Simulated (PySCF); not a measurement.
# VCl4−: ligand-field states

What do calculations give for the ligand-field states of VCl4−?

Programs: PySCF 2.14.0, with routines of our own; each step states its level. All values are computed. Atoms count from 0.

### Step 1. The system as given

5 atoms, charge -1, states of the metal's open shell are computed; geometry from: model geometry, bond lengths from ionic radii.

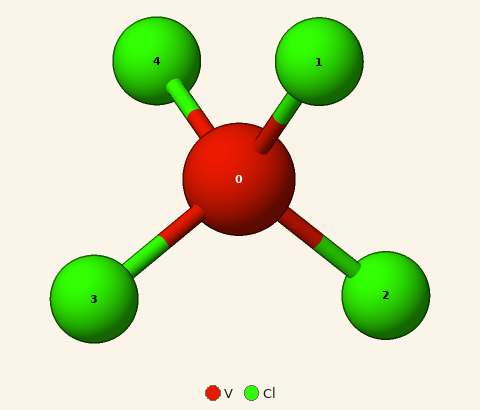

The starting geometry (vanadium red, chlorine green); sticks join atoms by distance alone.

### Step 2. Ligand-field states: state-averaged CASSCF

What the job is given:

```
{"job": {"kind": "lf", "basis": {"metal": "x2c-TZVPall", "ligand": "x2c-SVPall"}, "nevpt": true}, "charge": -1, "metal": "V", "open_shell": "d2"}
V      0.000000     0.000000     0.000000
Cl     1.287491     1.287491     1.287491
Cl    -1.287491    -1.287491     1.287491
Cl    -1.287491     1.287491    -1.287491
Cl     1.287491    -1.287491    -1.287491
```

With the program's defaults for keys left out, this is: state-averaged CASSCF of the metal d shell, SC-NEVPT2 on the averaged canonical orbitals, state-interaction spin-orbit coupling.

Started as:

```console
OMP_NUM_THREADS=1 python lf_run.py task.json out
```

One launch serves the whole session: the jobs run in the order shown.

The program printed:

```text
basis functions 120, electrons 92, active (2e, 5o)
stage 1: DIIS on the effective Fock matrix, level shift 0.30
cycle   1  E = -2790.9018753228  dE = -2.791e+03  max|g| = 7.217e-01
cycle   2  E = -2787.8409945454  dE =  3.061e+00  max|g| = 2.071e+00
cycle   3  E = -2788.8253649566  dE = -9.844e-01  max|g| = 2.055e+00
cycle   4  E = -2791.1188046332  dE = -2.293e+00  max|g| = 3.068e-01
cycle   5  E = -2789.0702591125  dE =  2.049e+00  max|g| = 1.853e+00
cycle   6  E = -2788.7252104940  dE =  3.450e-01  max|g| = 2.161e+00
cycle   7  E = -2788.2658499776  dE =  4.594e-01  max|g| = 2.444e+00
cycle   8  E = -2788.7224482032  dE = -4.566e-01  max|g| = 2.076e+00
cycle   9  E = -2789.4009446398  dE = -6.785e-01  max|g| = 1.717e+00
cycle  10  E = -2790.7236763601  dE = -1.323e+00  max|g| = 9.908e-01
cycle  11  E = -2791.3658517862  dE = -6.422e-01  max|g| = 2.706e-01
cycle  12  E = -2791.4322797495  dE = -6.643e-02  max|g| = 6.491e-02
cycle  13  E = -2791.4392344447  dE = -6.955e-03  max|g| = 4.225e-02
cycle  14  E = -2791.4365343275  dE =  2.700e-03  max|g| = 8.668e-02
cycle  15  E = -2791.4419552294  dE = -5.421e-03  max|g| = 9.851e-03
cycle  16  E = -2791.4417757821  dE =  1.794e-04  max|g| = 1.863e-02
stage 2: quasi-Newton rotations from the point of smallest gradient
cycle  18  E = -2791.4420806671  dE = -1.254e-04  max|g| = 5.080e-03
cycle  19  E = -2791.4421089288  dE = -2.826e-05  max|g| = 2.883e-03
cycle  20  E = -2791.4421133734  dE = -4.445e-06  max|g| = 2.096e-04
cycle  21  E = -2791.4421135271  dE = -1.537e-07  max|g| = 7.134e-05
cycle  22  E = -2791.4421135561  dE = -2.899e-08  max|g| = 2.812e-05
cycle  23  E = -2791.4421135568  dE = -7.308e-10  max|g| = 3.901e-06
converged average energy = -2791.4421135568

 mult deg   label        CASSCF/cm-1   NEVPT2/cm-1
   3   1   3A2                 0.0           0.0
   3   3   3T2              6049.0        6786.4
   3   3   3T1             10268.0       11300.3
   1   2   1E              13611.1       11591.0
   1   3   1T2             18904.6       17768.9
   3   3   3T1             21049.3       19069.8
   1   1   1A1             21739.8       19391.8
   1   3   1T1             23389.4       21786.8
   1   2   1E              26682.2       25853.8
   1   3   1T2             28050.6       27059.4
   1   1   1A1             51403.5       44088.8

spin-orbit levels / cm-1
      0.00  x3  3A2 1.00
   6739.46  x1  3T2 1.00
   6769.18  x3  3T2 1.00
   6800.12  x2  3T2 0.99
   6820.53  x3  3T2 1.00
  11149.37  x2  3T1 0.87 1E 0.13
  11205.51  x3  3T1 1.00
  11422.88  x3  3T1 1.00
  11524.43  x1  3T1 1.00
  11672.25  x2  1E 0.87 3T1 0.13
  17746.77  x3  1T2 0.97
  18909.01  x1  3T1 0.99
  19000.30  x3  3T1 1.00
  19164.98  x2  3T1 1.00
  19197.28  x3  3T1 0.97
  19412.33  x1  1A1 0.99
  21800.06  x3  1T1 1.00
  25868.20  x2  1E 1.00
  27072.77  x3  1T2 1.00
  44105.47  x1  1A1 1.00
```

Run time: 6.3 s. Hardware: 1 thread of Arm Neoverse V2, shared host; peak memory 0.31 GiB.

From this job:

```tsv
quantity	value
spin-orbit constant ζ	163 cm⁻¹
```

Powder susceptibility:

```tsv
T (K)	χT (cm³ K/mol)	μ(eff)
2	0.914	2.70
5	0.915	2.71
10	0.916	2.71
20	0.918	2.71
30	0.920	2.71
50	0.925	2.72
75	0.931	2.73
100	0.937	2.74
150	0.948	2.75
200	0.960	2.77
250	0.971	2.79
300	0.983	2.80
```

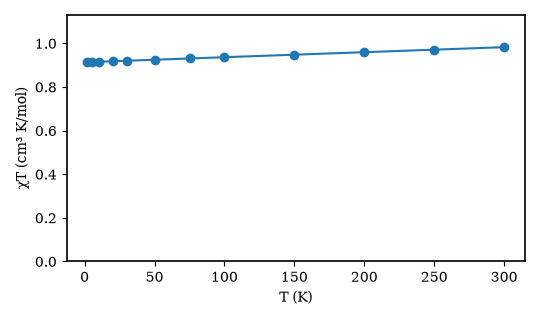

χT against temperature.

### Step 3. Ligand-field states: state-averaged CASSCF (angle to the S4 axis at 45°)

What the job is given:

```
{"job": {"kind": "lf", "basis": {"metal": "x2c-TZVPall", "ligand": "x2c-SVPall"}, "nevpt": true, "reuse": true}, "charge": -1, "metal": "V", "open_shell": "d2"}
V      0.000000     0.000000     0.000000
Cl     1.115000     1.115000     1.576848
Cl    -1.115000    -1.115000     1.576848
Cl    -1.115000     1.115000    -1.576848
Cl     1.115000    -1.115000    -1.576848
```

Method: state-averaged CASSCF of the metal d shell, SC-NEVPT2 on the averaged canonical orbitals, state-interaction spin-orbit coupling.

The program printed:

```text
basis functions 120, electrons 92, active (2e, 5o)
start from the orbitals of the previous structure
stage 1: DIIS on the effective Fock matrix, level shift 0.30
cycle   1  E = -2789.3695508295  dE = -2.789e+03  max|g| = 2.192e+00
cycle   2  E = -2791.1935759414  dE = -1.824e+00  max|g| = 6.422e-01
cycle   3  E = -2791.3674470273  dE = -1.739e-01  max|g| = 1.882e-01
cycle   4  E = -2791.3723990151  dE = -4.952e-03  max|g| = 1.552e-01
cycle   5  E = -2791.3756017543  dE = -3.203e-03  max|g| = 1.380e-01
cycle   6  E = -2791.4007203605  dE = -2.512e-02  max|g| = 9.859e-02
cycle   7  E = -2791.4030688032  dE = -2.348e-03  max|g| = 1.023e-01
cycle   8  E = -2791.4085523798  dE = -5.484e-03  max|g| = 8.421e-02
cycle   9  E = -2791.4080943360  dE =  4.580e-04  max|g| = 8.299e-02
cycle  10  E = -2791.4053569712  dE =  2.737e-03  max|g| = 8.324e-02
cycle  11  E = -2791.3978041727  dE =  7.553e-03  max|g| = 1.073e-01
cycle  12  E = -2791.3849228911  dE =  1.288e-02  max|g| = 1.507e-01
cycle  13  E = -2791.3576019118  dE =  2.732e-02  max|g| = 2.306e-01
cycle  14  E = -2791.2938231844  dE =  6.378e-02  max|g| = 3.561e-01
cycle  15  E = -2791.1968613269  dE =  9.696e-02  max|g| = 5.116e-01
stage 2: quasi-Newton rotations from the point of smallest gradient
cycle  17  E = -2791.4198748335  dE = -1.178e-02  max|g| = 3.666e-02
cycle  18  E = -2791.4221964272  dE = -2.322e-03  max|g| = 1.830e-02
cycle  19  E = -2791.4224732367  dE = -2.768e-04  max|g| = 3.151e-03
cycle  20  E = -2791.4224874703  dE = -1.423e-05  max|g| = 5.451e-04
cycle  21  E = -2791.4224885614  dE = -1.091e-06  max|g| = 2.590e-04
cycle  22  E = -2791.4224886730  dE = -1.116e-07  max|g| = 6.070e-05
cycle  23  E = -2791.4224886789  dE = -5.928e-09  max|g| = 1.827e-05
cycle  24  E = -2791.4224886794  dE = -4.807e-10  max|g| = 3.507e-06
converged average energy = -2791.4224886794

 mult deg   label        CASSCF/cm-1   NEVPT2/cm-1
   3   1   3B1                 0.0           0.0
   3   1   3B2              3001.9        3267.0
   3   1   3A2              8872.2        8656.6
   3   2   3E               7495.3        8734.4
   1   1   1A1             12899.4       11050.7
   3   2   3E               9781.9       11230.8
   1   1   1B1             13828.0       11706.4
   1   1   1B2             16551.4       14802.6
   1   1   1A2             18424.0       16640.9
   1   1   1A1             18885.7       17111.3
   1   2   1E              19622.0       19026.2
   3   2   3E              22244.6       20241.0
   3   1   3A2             21782.8       21643.5
   1   1   1A1             25398.5       23436.1
   1   2   1E              25714.2       24565.8
   1   2   1E              26975.2       25945.0
   1   1   1B1             30693.4       30654.2
   1   1   1B2             31719.9       31495.4
   1   1   1A1             52177.6       45457.5

spin-orbit levels / cm-1
      0.00  x2  3B1 1.00
      5.96  x1  3B1 1.00
   3271.45  x1  3B2 1.00
   3287.28  x2  3B2 1.00
   8543.21  x1  3A2 0.74 3E 0.24
   8605.78  x2  3A2 0.71 3E 0.29
   8635.40  x1  3E 0.99
   8646.98  x1  3E 0.99
   8809.68  x2  3E 0.71 3A2 0.29
   8831.27  x1  3E 1.00
   8910.08  x1  3E 0.75 3A2 0.25
  11064.56  x1  1A1 0.86 3E 0.12
  11202.95  x1  3E 0.97
  11208.68  x1  3E 0.99
  11250.74  x2  3E 1.00
  11297.88  x1  3E 1.00
  11339.78  x1  3E 0.87 1A1 0.12
  11743.49  x1  1B1 0.97
  14818.70  x1  1B2 1.00
  16658.90  x1  1A2 1.00
  17128.33  x1  1A1 1.00
  19017.97  x2  1E 0.98
  20164.43  x1  3E 0.99
  20175.28  x1  3E 1.00
  20267.27  x2  3E 0.98
  20339.89  x1  3E 1.00
  20342.35  x1  3E 1.00
  21669.47  x1  3A2 0.99
  21673.38  x2  3A2 0.99
  23454.24  x1  1A1 1.00
```

Wall time 5.1 s (1 thread of Arm Neoverse V2, shared host); peak memory 0.31 GiB.

Key values:

```tsv
quantity	value
spin-orbit constant ζ	163 cm⁻¹
```

Powder susceptibility:

```tsv
T (K)	χT (cm³ K/mol)	μ(eff)
2	0.617	2.22
20	0.885	2.66
100	0.921	2.71
300	0.979	2.80
```

### Step 4. Ligand-field states: state-averaged CASSCF (angle to the S4 axis at 50°)

What the job is given:

```
{"job": {"kind": "lf", "basis": {"metal": "x2c-TZVPall", "ligand": "x2c-SVPall"}, "nevpt": true, "reuse": true}, "charge": -1, "metal": "V", "open_shell": "d2"}
V      0.000000     0.000000     0.000000
Cl     1.207936     1.207936     1.433416
Cl    -1.207936    -1.207936     1.433416
Cl    -1.207936     1.207936    -1.433416
Cl     1.207936    -1.207936    -1.433416
```

Method: state-averaged CASSCF of the metal d shell, SC-NEVPT2 on the averaged canonical orbitals, state-interaction spin-orbit coupling.

The program printed:

```text
basis functions 120, electrons 92, active (2e, 5o)
start from the orbitals of the previous structure
stage 1: DIIS on the effective Fock matrix, level shift 0.30
cycle   1  E = -2790.7709220113  dE = -2.791e+03  max|g| = 1.069e+00
cycle   2  E = -2791.3645652255  dE = -5.936e-01  max|g| = 4.079e-01
cycle   3  E = -2791.4243464060  dE = -5.978e-02  max|g| = 1.249e-01
cycle   4  E = -2791.4305309835  dE = -6.185e-03  max|g| = 8.045e-02
cycle   5  E = -2791.4330160282  dE = -2.485e-03  max|g| = 7.936e-02
cycle   6  E = -2791.4366790280  dE = -3.663e-03  max|g| = 4.100e-02
cycle   7  E = -2791.4375014152  dE = -8.224e-04  max|g| = 3.172e-02
cycle   8  E = -2791.4377440239  dE = -2.426e-04  max|g| = 1.891e-02
cycle   9  E = -2791.4377873483  dE = -4.332e-05  max|g| = 1.897e-02
cycle  10  E = -2791.4378116639  dE = -2.432e-05  max|g| = 1.935e-02
cycle  11  E = -2791.4378356063  dE = -2.394e-05  max|g| = 1.997e-02
cycle  12  E = -2791.4378615932  dE = -2.599e-05  max|g| = 1.932e-02
cycle  13  E = -2791.4379329536  dE = -7.136e-05  max|g| = 1.528e-02
cycle  14  E = -2791.4379684085  dE = -3.545e-05  max|g| = 1.157e-02
cycle  15  E = -2791.4380150901  dE = -4.668e-05  max|g| = 9.118e-03
cycle  16  E = -2791.4380302282  dE = -1.514e-05  max|g| = 8.641e-03
cycle  17  E = -2791.4380296200  dE =  6.082e-07  max|g| = 9.062e-03
cycle  18  E = -2791.4380175857  dE =  1.203e-05  max|g| = 9.884e-03
cycle  19  E = -2791.4379854786  dE =  3.211e-05  max|g| = 1.077e-02
cycle  20  E = -2791.4379764099  dE =  9.069e-06  max|g| = 1.452e-02
cycle  21  E = -2791.4379473248  dE =  2.909e-05  max|g| = 1.726e-02
cycle  22  E = -2791.4379244099  dE =  2.291e-05  max|g| = 1.895e-02
cycle  23  E = -2791.4379261992  dE = -1.789e-06  max|g| = 2.066e-02
cycle  24  E = -2791.4379044601  dE =  2.174e-05  max|g| = 1.880e-02
cycle  25  E = -2791.4378542241  dE =  5.024e-05  max|g| = 2.052e-02
cycle  26  E = -2791.4377861301  dE =  6.809e-05  max|g| = 2.178e-02
stage 2: quasi-Newton rotations from the point of smallest gradient
cycle  28  E = -2791.4381367543  dE = -1.065e-04  max|g| = 2.483e-03
cycle  29  E = -2791.4381495291  dE = -1.277e-05  max|g| = 1.900e-03
cycle  30  E = -2791.4381525479  dE = -3.019e-06  max|g| = 3.451e-04
cycle  31  E = -2791.4381527314  dE = -1.835e-07  max|g| = 4.581e-05
cycle  32  E = -2791.4381527385  dE = -7.049e-09  max|g| = 1.287e-05
cycle  33  E = -2791.4381527394  dE = -8.895e-10  max|g| = 6.301e-06
converged average energy = -2791.4381527394

 mult deg   label        CASSCF/cm-1   NEVPT2/cm-1
   3   1   3B1                 0.0           0.0
   3   1   3B2              4455.0        4952.0
   3   2   3E               6827.6        7740.4
   3   1   3A2              9994.4       10400.7
   3   2   3E              10061.1       11301.9
   1   1   1A1             13337.1       11386.0
   1   1   1B1             13752.0       11674.3
   1   1   1B2             17746.8       16297.6
   1   2   1E              19347.4       18419.4
   1   1   1A1             20980.1       18905.2
   1   1   1A2             20811.1       19050.6
   3   2   3E              21546.0       19452.3
   3   1   3A2             20924.9       19715.5
   1   2   1E              24701.0       23236.1
   1   1   1A1             25373.7       23996.6
   1   2   1E              27304.7       26269.0
   1   1   1B1             28702.0       28187.6
   1   1   1B2             29845.7       29155.5
   1   1   1A1             51629.9       44478.3

spin-orbit levels / cm-1
      0.00  x2  3B1 1.00
      2.19  x1  3B1 1.00
   4951.07  x1  3B2 1.00
   4964.84  x2  3B2 1.00
   7686.70  x1  3E 1.00
   7696.81  x1  3E 1.00
   7748.25  x2  3E 1.00
   7772.13  x1  3E 0.99
   7797.28  x1  3E 1.00
  10360.29  x1  3A2 0.93 1A1 0.04
  10403.25  x2  3A2 0.98
  11204.56  x1  3E 0.93 1B1 0.07
  11232.27  x1  3E 1.00
  11329.15  x2  3E 0.98
  11368.34  x1  3E 0.52 1A1 0.41 3A2 0.06
  11404.79  x1  3E 1.00
  11502.23  x1  1A1 0.55 3E 0.45
  11727.48  x1  1B1 0.93 3E 0.07
  16301.64  x1  1B2 0.99
  18393.30  x2  1E 0.97
  18908.55  x1  1A1 0.98
  19061.20  x1  1A2 0.99
  19355.63  x1  3E 0.89 3A2 0.09
  19386.18  x1  3E 0.99
  19452.21  x2  3E 0.89 3A2 0.11
  19550.05  x1  3E 1.00
  19558.83  x1  3E 1.00
  19765.50  x1  3A2 0.91 3E 0.09
  19780.96  x2  3A2 0.88 3E 0.10
  23250.70  x2  1E 1.00
```

It took 6.1 s on 1 thread of Arm Neoverse V2, shared host; peak memory 0.31 GiB.

Key values:

```tsv
quantity	value
spin-orbit constant ζ	163 cm⁻¹
```

Powder susceptibility:

```tsv
T (K)	χT (cm³ K/mol)	μ(eff)
2	0.821	2.56
20	0.912	2.70
100	0.934	2.73
300	0.982	2.80
```

### Step 5. Ligand-field states: state-averaged CASSCF (angle to the S4 axis at 60°)

What the job is given:

```
{"job": {"kind": "lf", "basis": {"metal": "x2c-TZVPall", "ligand": "x2c-SVPall"}, "nevpt": true, "reuse": true}, "charge": -1, "metal": "V", "open_shell": "d2"}
V      0.000000     0.000000     0.000000
Cl     1.365591     1.365591     1.115000
Cl    -1.365591    -1.365591     1.115000
Cl    -1.365591     1.365591    -1.115000
Cl     1.365591    -1.365591    -1.115000
```

Level: state-averaged CASSCF of the metal d shell, SC-NEVPT2 on the averaged canonical orbitals, state-interaction spin-orbit coupling.

The program printed:

```text
basis functions 120, electrons 92, active (2e, 5o)
start from the orbitals of the previous structure
stage 1: DIIS on the effective Fock matrix, level shift 0.30
cycle   1  E = -2789.4869283655  dE = -2.789e+03  max|g| = 1.859e+00
cycle   2  E = -2791.2012686456  dE = -1.714e+00  max|g| = 3.989e-01
cycle   3  E = -2791.3825302091  dE = -1.813e-01  max|g| = 1.626e-01
cycle   4  E = -2791.3884469262  dE = -5.917e-03  max|g| = 1.529e-01
cycle   5  E = -2791.3977092856  dE = -9.262e-03  max|g| = 1.712e-01
cycle   6  E = -2791.4233767755  dE = -2.567e-02  max|g| = 1.157e-01
cycle   7  E = -2791.4240162768  dE = -6.395e-04  max|g| = 1.225e-01
cycle   8  E = -2791.4259252590  dE = -1.909e-03  max|g| = 1.131e-01
cycle   9  E = -2791.4272364613  dE = -1.311e-03  max|g| = 1.133e-01
cycle  10  E = -2791.4285665585  dE = -1.330e-03  max|g| = 1.009e-01
cycle  11  E = -2791.4287148058  dE = -1.482e-04  max|g| = 1.006e-01
cycle  12  E = -2791.4287017472  dE =  1.306e-05  max|g| = 1.033e-01
cycle  13  E = -2791.4271648630  dE =  1.537e-03  max|g| = 1.208e-01
cycle  14  E = -2791.4264198461  dE =  7.450e-04  max|g| = 1.266e-01
cycle  15  E = -2791.4261926562  dE =  2.272e-04  max|g| = 1.323e-01
cycle  16  E = -2791.4295591760  dE = -3.367e-03  max|g| = 1.080e-01
stage 2: quasi-Newton rotations from the point of smallest gradient
cycle  18  E = -2791.4354252591  dE = -6.710e-03  max|g| = 5.404e-02
cycle  19  E = -2791.4381340272  dE = -2.709e-03  max|g| = 1.051e-02
cycle  20  E = -2791.4382428625  dE = -1.088e-04  max|g| = 3.457e-03
cycle  21  E = -2791.4382521901  dE = -9.328e-06  max|g| = 4.373e-04
cycle  22  E = -2791.4382526305  dE = -4.405e-07  max|g| = 1.745e-04
cycle  23  E = -2791.4382526985  dE = -6.800e-08  max|g| = 3.361e-05
cycle  24  E = -2791.4382527015  dE = -2.983e-09  max|g| = 1.235e-05
cycle  25  E = -2791.4382527018  dE = -2.647e-10  max|g| = 2.605e-06
converged average energy = -2791.4382527018

 mult deg   label        CASSCF/cm-1   NEVPT2/cm-1
   3   1   3B1                 0.0           0.0
   3   2   3E               5012.5        5654.3
   3   1   3B2              8082.7        9118.2
   3   1   3A2              9310.7       10592.0
   3   2   3E              10283.9       11011.5
   1   1   1B1             13352.9       11423.8
   1   1   1A1             13666.8       11551.9
   1   2   1E              18125.5       16840.6
   1   1   1B2             19864.6       19078.9
   1   1   1A1             21259.8       19094.7
   3   2   3E              20866.7       19331.3
   1   2   1E              21889.4       20208.5
   3   1   3A2             22610.6       20521.9
   1   1   1B1             24352.7       23301.3
   1   1   1B2             26434.2       25286.2
   1   1   1A2             26590.1       25309.0
   1   2   1E              29140.2       28375.5
   1   1   1A1             29377.3       28558.4
   1   1   1A1             51832.2       44801.7

spin-orbit levels / cm-1
      0.00  x1  3B1 1.00
      1.91  x2  3B1 1.00
   5649.42  x1  3E 1.00
   5653.70  x1  3E 1.00
   5659.67  x1  3E 1.00
   5664.85  x2  3E 1.00
   5674.37  x1  3E 1.00
   9093.93  x1  3B2 0.98
   9121.92  x2  3B2 0.99
  10572.07  x1  3A2 0.93 3E 0.06
  10586.40  x2  3A2 0.95 3E 0.04
  10852.46  x1  3E 0.87 1B1 0.11
  10907.29  x1  3E 1.00
  11053.33  x2  3E 0.95 3A2 0.04
  11144.58  x1  3E 1.00
  11155.15  x1  3E 0.89 3A2 0.07 1A1 0.04
  11523.06  x1  1B1 0.88 3E 0.12
  11598.24  x1  1A1 0.95 3E 0.05
  16843.53  x2  1E 0.99
  18962.07  x1  1B2 0.77 3E 0.23
  19103.83  x1  1A1 0.99
  19261.31  x1  3E 0.99
  19273.81  x1  3E 1.00
  19341.85  x2  3E 0.98
  19418.80  x1  3E 1.00
  19547.19  x1  3E 0.77 1B2 0.23
  20227.57  x2  1E 0.99
  20546.35  x2  3A2 0.99
  20551.60  x1  3A2 0.99
  23317.46  x1  1B1 1.00
```

Wall time 5 s (1 thread of Arm Neoverse V2, shared host); peak memory 0.31 GiB.

Key values:

```tsv
quantity	value
spin-orbit constant ζ	163 cm⁻¹
```

Powder susceptibility:

```tsv
T (K)	χT (cm³ K/mol)	μ(eff)
2	0.804	2.54
20	0.912	2.70
100	0.933	2.73
300	0.982	2.80
```

(Continued in part 2 of 2.)
